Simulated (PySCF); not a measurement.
**C$_{4}$H$_{4}$AuO (charge +1): density, localisation and related maps**

Input

```
{"job": {"kind": "sp", "xc": "wB97X", "basis": "def2-TZVP", "d3": "d3bj", "grid": 2}, "charge": 1, "multiplicity": 1}
C     -1.374611    -0.076937    -0.055785
C      0.075533     0.095707    -0.006438
C      1.319881    -0.455129     0.040201
C      1.205198     0.925163     0.027856
O      1.652629     2.087303     0.036644
H     -1.660810    -1.135640    -0.057282
H     -1.767791     0.420501    -0.956859
H     -1.829537     0.434918     0.807336
H      1.915991    -1.370229     0.066423
Au     3.649662     2.625719     0.103183
```

Run with:

```sh
OMP_NUM_THREADS=1 python redox_run.py task.json out
```

Geometry: PBE0-D3(BJ)/def2-SVP; core potentials replace the inner electrons of Au.

Method: DFT single point, gas phase, functional wB97X in PySCF 2.14.0, density-fitted response routines.

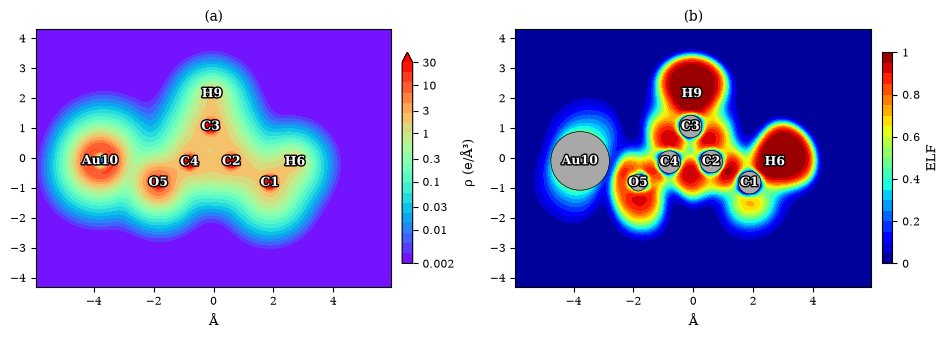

Figure 1. (a) electron density; (b) ELF on the plane of atoms C4, O5 and Au10. Grey discs cover the atomic cores in the ELF map.

### Read the bonding off the picture.

Atoms in the plane: C, O, H and Au.
C–O (1.25 Å): the density is about 3 e/Å³ at the midpoint; the ELF peaks at about 0.85 between the atoms (a short, strongly polar bond).
C–C (1.36 Å): ρ is about 2.1 e/Å³ halfway; the ELF peaks at about 0.85 between the atoms, as expected for a covalent bond.
Au–O (2.07 Å): ρ is about 0.76 e/Å³ halfway; the ELF peaks at about 0.85 in the valence shell of O, 0.6 Å from its nucleus, and drops to about 0.15 between the two atoms.
C–H (1.09 Å): the density is about 2.1 e/Å³ at the midpoint; the ELF climbs to about 1 towards the hydrogen, as it does in any bond to H (a covalent bond by its length).
C–C (1.40 Å): ρ at the midpoint is about 2 e/Å³; the ELF peaks at about 0.80 between the atoms: localised, covalent bonding.

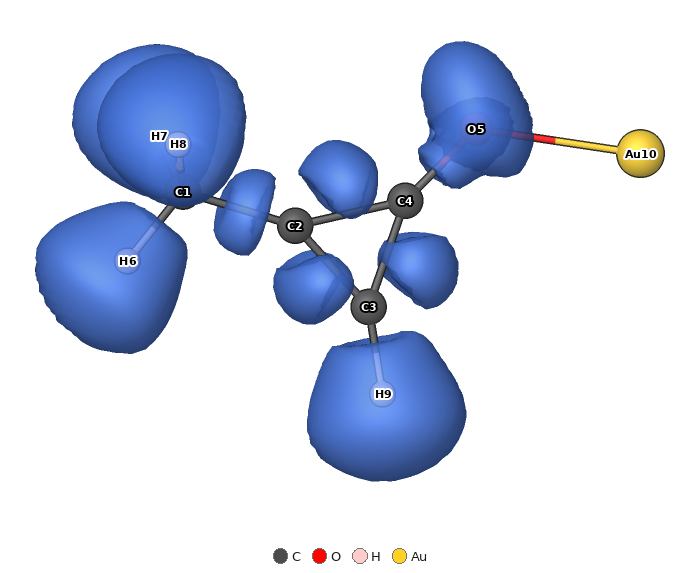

Figure 2. Isosurface of the ELF at 0.75 (blue), seen across its widest extent. Core shells and regions of very low density are left out.

### Describe the localisation domains.

The ELF exceeds this value in four regions between bonded C–C atoms (shared pairs), four regions around hydrogen nuclei and one region on O in which the atom's valence shell and bonds are merged.

Cost: the PySCF run behind this (10 atoms in its input) needed 17 s of wall time on one thread of Arm Neoverse V2, with a peak memory of 0.81 GiB. The host was shared with other jobs, which can slow a run.
